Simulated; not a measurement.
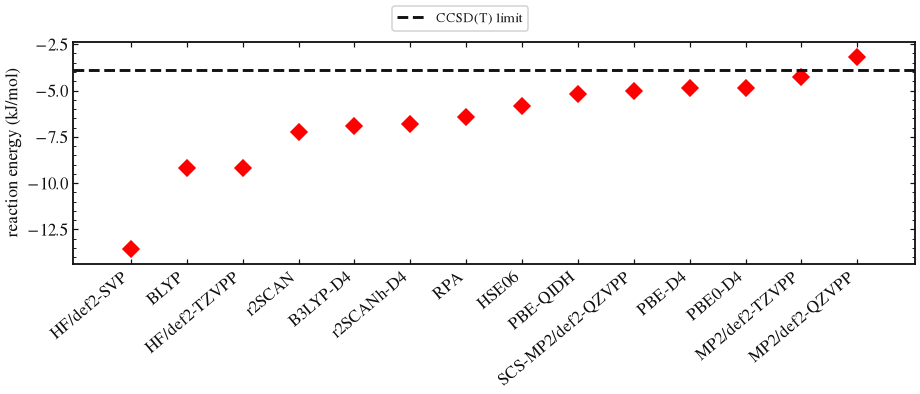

Electronic reaction energy of SiN₂H₄BrCl (N[Si](N)(Cl)Br) + HCl (Cl) → SiN₂H₄Cl₂ (N[Si](N)(Cl)Cl) + HBr (Br) (SMILES in brackets) at several levels (functionals in def2-TZVPP unless a basis is named), isolated molecules at PBE0-D4 triple-zeta geometries, minima by their frequencies, no zero-point or thermal terms. The line is frozen-core CCSD(T) at the basis limit (MP2 extrapolated from triple and quadruple zeta, plus CCSD(T) less MP2 in a smaller set). RPA and PBE-QIDH hold a correlation term that converges slowly with the basis, so part of the distance to the limit is basis error. No dispersion term is added to BLYP, r2SCAN, HSE06 and PBE-QIDH. The distance of HF/def2-SVP, SCS-MP2/def2-QZVPP, MP2/def2-TZVPP and MP2/def2-QZVPP to the limit includes basis error.

> Which level comes closest to the line (CCSD(T) limit), and which misses most?

Closest MP2/def2-TZVPP (−4.3 kJ/mol), against −3.9 kJ/mol; farthest HF/def2-SVP (−13.5 kJ/mol).

> Give the values.

| level | kJ/mol | less CCSD(T) limit |
| --- | --- | --- |
| HF/def2-SVP | −13.5 | −9.7 |
| BLYP | −9.2 | −5.3 |
| HF/def2-TZVPP | −9.2 | −5.3 |
| r2SCAN | −7.3 | −3.4 |
| B3LYP-D4 | −6.9 | −3.0 |
| r2SCANh-D4 | −6.8 | −2.9 |
| RPA | −6.5 | −2.6 |
| HSE06 | −5.8 | −2.0 |
| PBE-QIDH | −5.2 | −1.3 |
| SCS-MP2/def2-QZVPP | −5.0 | −1.1 |
| PBE-D4 | −4.9 | −1.0 |
| PBE0-D4 | −4.9 | −1.0 |
| MP2/def2-TZVPP | −4.3 | −0.4 |
| MP2/def2-QZVPP | −3.2 | 0.7 |
| CCSD(T) limit | −3.9 | 0.0 |

Note: no scalar relativity up to krypton; outer-core shells are correlated without core-valence functions, which makes the correlated values less sure.
